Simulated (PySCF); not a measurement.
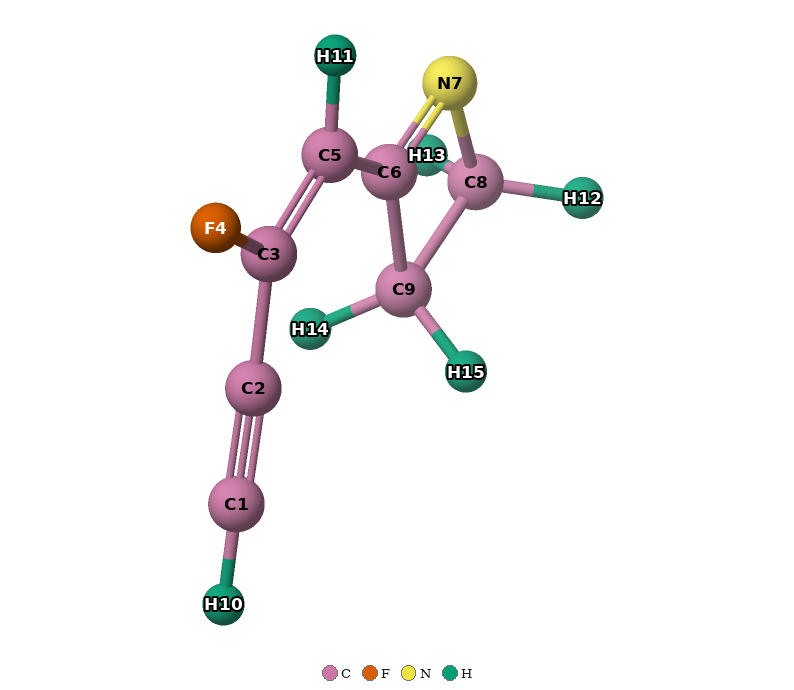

The computed structure is the end point of a GFN2-xTB optimisation. No frequency run is at hand to confirm it as a minimum. Electric field gradients from the ground-state density, B3LYP/pcJ-1 (PySCF 2.14.0), non-relativistic apart from any core potentials.

Give the largest field-gradient component, the quadrupole coupling constant and the asymmetry for 14N at N7 (Q = 20.44 mb), 2H at H10 (Q = 2.86 mb), 2H at H11 (Q = 2.86 mb).

| atom | V_zz (a.u.) | e²qQ/h (MHz) | η |
| --- | --- | --- | --- |
| N7 | −1.016 | −4.88 | 0.37 |
| H10 | 0.379 | 0.255 | 0.01 |
| H11 | 0.312 | 0.210 | 0.07 |

Run time: the B3LYP/pcJ-1 indirect spin-spin coupling run behind this (15 atoms in its input) took 1.9 min of wall time on one thread (processor not recorded).
